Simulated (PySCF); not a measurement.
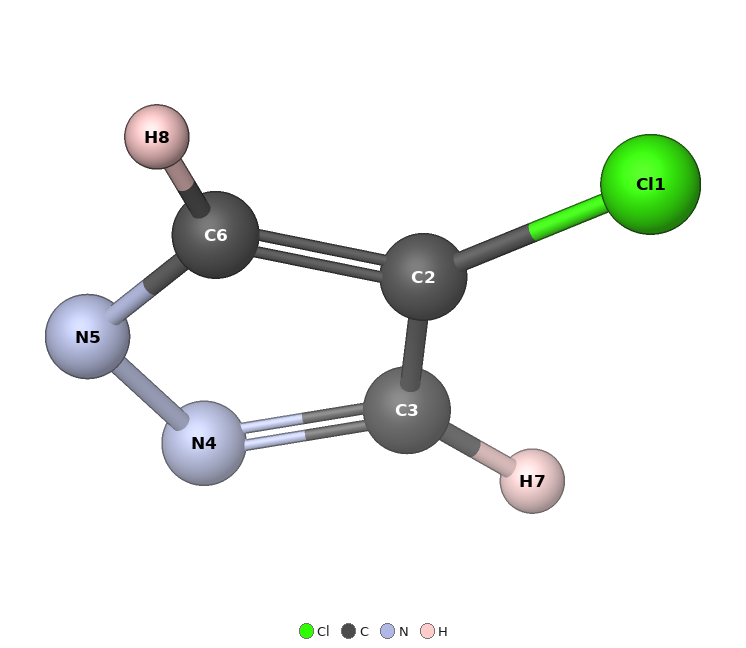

Distant atoms are faded towards the background colour. Charge −1, singlet. The computed structure is the end point of a PBE0-D3(BJ)/def2-SVP optimisation. No frequency run is at hand to confirm it as a minimum.

Q: What is the conformation of the ring C2–C3–N4–N5–C6?

A: It is planar. The Cremer–Pople amplitude Q is 0.00 Å.

Q: Give the torsion angles round the ring, beginning with the bond from its second to its third atom.

A: 0°, 0°, 0°, 0°, 0°.

Run time: the PBE0-D3(BJ)/def2-SVP geometry optimisation behind this (8 atoms in its input) needed 17 s of wall time on one thread (processor not recorded).
